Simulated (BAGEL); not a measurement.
# PBE0/def2-SVP (density fitting with qzvpp-jkfit) run of C3H3FO (SMILES FC1=CCO1)

What is the energy change on altering one bond length of C3H3FO at PBE0/def2-SVP (density fitting with qzvpp-jkfit)? 

The calculation is run with BAGEL 1.2.2.

## 1. The system as given

The species is C3H3FO (8 atoms), meant as a singlet with charge 0. SMILES: `FC1=CCO1`. The coordinates come from a GFN2-xTB relaxation.

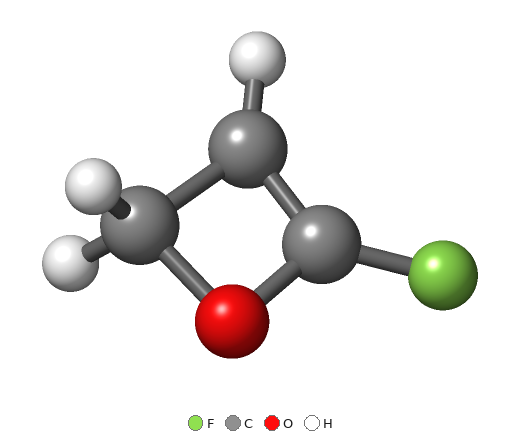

The structure, seen from a chosen angle (fluorine green, carbon grey, oxygen red, hydrogen white).

## 2. The energy at PBE0/def2-SVP (density fitting with qzvpp-jkfit)

Contents of input.json:

```json
{ "bagel": [

{
  "title": "molecule",
  "basis": "svp",
  "df_basis": "qzvpp-jkfit",
  "angstrom": true,
  "geometry": [
    { "atom": "F", "xyz": [       0.186790,       2.109930,       1.066270 ] },
    { "atom": "C", "xyz": [       0.072480,       0.950080,       0.452740 ] },
    { "atom": "C", "xyz": [       0.326160,      -0.332520,       0.696100 ] },
    { "atom": "C", "xyz": [      -0.214160,      -0.584700,      -0.690040 ] },
    { "atom": "O", "xyz": [      -0.433550,       0.845360,      -0.808320 ] },
    { "atom": "H", "xyz": [       0.721600,      -0.931400,       1.482800 ] },
    { "atom": "H", "xyz": [       0.495560,      -0.929750,      -1.439100 ] },
    { "atom": "H", "xyz": [      -1.154890,      -1.127000,      -0.760450 ] }
  ]
},

{ "title": "ks", "xc_func": "pbe0" },

{ "title": "print", "file": "orbitals.molden", "orbitals": true }

]}
```

On the command line:

```sh
$ BAGEL_NUM_THREADS=1 BAGEL input.json > input.out
```

Output:

```text
* using 1 threads per process

  ===============================================================
  ===============================================================

  *** Geometry ***

  { "atom" : "F", "xyz" : [      0.352982,      3.987190,      2.014958 ] },
  { "atom" : "C", "xyz" : [      0.136967,      1.795391,      0.855555 ] },
  { "atom" : "C", "xyz" : [      0.616353,     -0.628372,      1.315438 ] },
  { "atom" : "C", "xyz" : [     -0.404704,     -1.104923,     -1.303987 ] },
  { "atom" : "O", "xyz" : [     -0.819291,      1.597499,     -1.527503 ] },
  { "atom" : "H", "xyz" : [      1.363626,     -1.760091,      2.802086 ] },
  { "atom" : "H", "xyz" : [      0.936473,     -1.756973,     -2.719505 ] },
  { "atom" : "H", "xyz" : [     -2.182426,     -2.129721,     -1.437042 ] },

  Number of auxiliary basis functions:      433

  Since a DF basis is specified, we compute 2- and 3-index integrals:
    o Being stored without compression. Storage requirement is 0.025 GB

  Number of basis functions:       85
  Number of electrons      :       38

    * METHOD: MOLECULE                             0.30

  *** Kohn-Sham DFT ***

    * Removing 15693 points whose weight is below 1.00e-10
    * Grid points: 103555

  === Nuclear Repulsion ===
   170.3464231699

       - DIIS with orbital gradients will be used.

  === KS iteration (pbe0 / svp) ===
      0       -254.34920598          0.14209941           0.47
      1       -209.74499907          0.21045499           0.45
      2       -239.24784458          0.19137118           0.45
      3       -285.60247099          0.09354672           0.45
      4       -289.76366249          0.04135312           0.45
      5       -290.34402510          0.02117427           0.45
      6       -290.55735317          0.00713011           0.45
      7       -290.57676679          0.00331565           0.45
      8       -290.57964992          0.00226735           0.45
      9       -290.58217884          0.00035112           0.45
     10       -290.58223488          0.00007689           0.45
     11       -290.58223707          0.00003841           0.45
     12       -290.58223773          0.00000688           0.45
     13       -290.58223773          0.00000582           0.45
     14       -290.58223775          0.00000123           0.45
     15       -290.58223775          0.00000040           0.45
     16       -290.58223775          0.00000014           0.45
     17       -290.58223775          0.00000005           0.45
     18       -290.58223775          0.00000002           0.45
     19       -290.58223775          0.00000000           0.45
    * SCF iteration converged.

    * Permanent dipole moment:
           (   -0.090150,     0.767238,     0.003467) a.u.

    * METHOD: KS                                   9.83

    * METHOD: PRINT                                0.03

  ===============================================================
```

It took 11 s on 1 thread of Arm Neoverse N1, shared host; peak memory 0.41 GiB.

## 3. The distorted shape at the same level

Contents of input.json:

```json
{ "bagel": [

{
  "title": "molecule",
  "basis": "svp",
  "df_basis": "qzvpp-jkfit",
  "angstrom": "true",
  "geometry": [
    { "atom": "F", "xyz": [      -0.168086,       2.282463,       1.440817 ] },
    { "atom": "C", "xyz": [      -0.282396,       1.122613,       0.827287 ] },
    { "atom": "C", "xyz": [      -0.028716,      -0.159987,       1.070647 ] },
    { "atom": "C", "xyz": [      -0.569036,      -0.412167,      -0.315493 ] },
    { "atom": "O", "xyz": [      -0.788426,       1.017893,      -0.433773 ] },
    { "atom": "H", "xyz": [       0.366724,      -0.758867,       1.857347 ] },
    { "atom": "H", "xyz": [       0.495560,      -0.929750,      -1.439100 ] },
    { "atom": "H", "xyz": [      -1.509766,      -0.954467,      -0.385903 ] }
  ]
},

{ "title": "ks", "xc_func": "pbe0" },

{ "title": "print", "file": "orbitals.molden", "orbitals": "true" }

]}
```

On the command line:

```sh
$ BAGEL_NUM_THREADS=1 BAGEL input.json > input.out
```

Output:

```text
* using 1 threads per process

  ===============================================================
  ===============================================================

  *** Geometry ***

  { "atom" : "F", "xyz" : [     -0.317637,      4.313230,      2.722750 ] },
  { "atom" : "C", "xyz" : [     -0.533651,      2.121431,      1.563346 ] },
  { "atom" : "C", "xyz" : [     -0.054265,     -0.302332,      2.023230 ] },
  { "atom" : "C", "xyz" : [     -1.075322,     -0.778883,     -0.596195 ] },
  { "atom" : "O", "xyz" : [     -1.489909,      1.923539,     -0.819712 ] },
  { "atom" : "H", "xyz" : [      0.693008,     -1.434051,      3.509877 ] },
  { "atom" : "H", "xyz" : [      0.936473,     -1.756973,     -2.719505 ] },
  { "atom" : "H", "xyz" : [     -2.853044,     -1.803681,     -0.729251 ] },

  Number of auxiliary basis functions:      433

  Since a DF basis is specified, we compute 2- and 3-index integrals:
    o Being stored without compression. Storage requirement is 0.025 GB

  Number of basis functions:       85
  Number of electrons      :       38

    * METHOD: MOLECULE                             0.30

  *** Kohn-Sham DFT ***

    * Removing 15062 points whose weight is below 1.00e-10
    * Grid points: 104186

  === Nuclear Repulsion ===
   168.4178098284

       - DIIS with orbital gradients will be used.

  === KS iteration (pbe0 / svp) ===
      0       -254.66502590          0.14124087           0.48
      1       -212.51630447          0.20427517           0.46
      2       -239.92825386          0.19084507           0.46
      3       -285.71637486          0.08968047           0.45
      4       -289.69603740          0.03970070           0.44
      5       -290.34432036          0.01786302           0.44
      6       -290.49494110          0.00556278           0.44
      7       -290.50661127          0.00217899           0.44
      8       -290.50865203          0.00084510           0.44
      9       -290.50900405          0.00022699           0.44
     10       -290.50902739          0.00006505           0.44
     11       -290.50902992          0.00001373           0.45
     12       -290.50903002          0.00000493           0.45
     13       -290.50903003          0.00000236           0.44
     14       -290.50903003          0.00000042           0.44
     15       -290.50903003          0.00000030           0.45
     16       -290.50903003          0.00000012           0.45
     17       -290.50903003          0.00000004           0.45
     18       -290.50903003          0.00000003           0.45
     19       -290.50903003          0.00000001           0.45
    * SCF iteration converged.

    * Permanent dipole moment:
           (   -0.002653,     0.639667,    -0.178560) a.u.

    * METHOD: KS                                   9.77

    * METHOD: PRINT                                0.03

  ===============================================================
```

Run time: 11 s. Hardware: 1 thread of Arm Neoverse N1, shared host; peak memory 0.41 GiB.

## 4. Outcome

Level: PBE0/def2-SVP (density fitting with qzvpp-jkfit).

| quantity | value |
| --- | --- |
| first shape: total energy | -290.58224 Eh |
| first shape: dipole moment | 1.96 D |
| first shape: HOMO energy | -6.78 eV |
| first shape: LUMO energy | 1.03 eV |
| first shape: HOMO–LUMO gap | 7.81 eV |
| distorted shape: total energy | -290.50903 Eh |
| distorted shape: dipole moment | 1.69 D |
| distorted shape: HOMO energy | -6.93 eV |
| distorted shape: LUMO energy | -0.71 eV |
| distorted shape: HOMO–LUMO gap | 6.22 eV |
| energy change with the C4–H7 bond stretched from 1.088 to 1.632 Å | 1.992 eV |

With the C4–H7 bond stretched from 1.088 to 1.632 Å the energy rises by 1.99 eV (46 kcal/mol). The first shape isn't relaxed at this level, so the change isn't measured from a minimum.
